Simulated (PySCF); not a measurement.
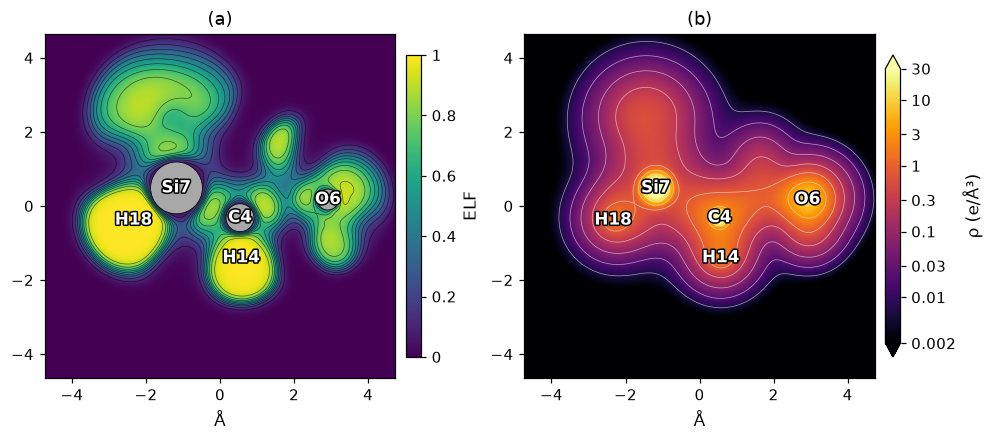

C₅H₁₂O₂SSi. (a) ELF; (b) total electron density on the plane of atoms Si7, C4 and H14. Grey discs cover the atomic cores in the ELF map.

Geometry: GFN2-xTB.

Level of theory: PBE0/pcSseg-1, SCF density, gas phase, non-relativistic in PySCF 2.14.0.

```yaml
atoms:
  - { symbol: C, position_ang: [-2.7498, 1.8385, -0.0651] }
  - { symbol: O, position_ang: [-2.2155, 0.7356, 0.6190] }
  - { symbol: C, position_ang: [-1.1502, 0.1422, -0.0564] }
  - { symbol: C, position_ang: [-0.2463, -0.7163, 0.8342] }
  - { symbol: C, position_ang: [0.0828, -2.0986, 0.3125] }
  - { symbol: O, position_ang: [-1.0655, -2.8911, 0.1191] }
  - { symbol: Si, position_ang: [0.5740, 0.8705, 0.2048] }
  - { symbol: S, position_ang: [2.0135, 0.7344, -1.3584] }
  - { symbol: C, position_ang: [3.5199, 0.4278, -0.3780] }
  - { symbol: H, position_ang: [-3.1652, 1.5427, -1.0354] }
  - { symbol: H, position_ang: [-3.5400, 2.2455, 0.5621] }
  - { symbol: H, position_ang: [-1.9755, 2.5994, -0.2323] }
  - { symbol: H, position_ang: [-1.4368, -0.2972, -1.0117] }
  - { symbol: H, position_ang: [-0.5891, -0.7253, 1.8646] }
  - { symbol: H, position_ang: [0.5591, -2.0373, -0.6699] }
  - { symbol: H, position_ang: [0.7779, -2.5992, 1.0054] }
  - { symbol: H, position_ang: [-1.6284, -2.8104, 0.8976] }
  - { symbol: H, position_ang: [0.7825, 1.9433, 1.1567] }
  - { symbol: H, position_ang: [3.6855, 1.2569, 0.3020] }
  - { symbol: H, position_ang: [4.3401, 0.3596, -1.0847] }
  - { symbol: H, position_ang: [3.4180, -0.5040, 0.1680] }
```

**Describe what can be read from this map.**

- The section cuts through C, O, Si and H sites.
- C–Si (1.89 Å): ρ at the midpoint is about 0.83 e/Å³; the ELF peaks at about 0.85 between the atoms, as expected for a shared electron pair.
- C–H (1.09 Å): the density is about 2 e/Å³ at the midpoint; the ELF climbs to about 1 towards the hydrogen, as it does in any bond to H (a covalent bond by its length).
- The ELF also peaks beside O6 and S8, away from the bonds: lone-pair regions.

Time and hardware: the PBE0/pcSseg-1 NMR shielding run behind this (21 atoms in its input) took 2.8 min of wall time on one thread of Intel Xeon at 2.5 GHz, with a peak memory of 1.1 GiB. The host was shared, so the time is rough.
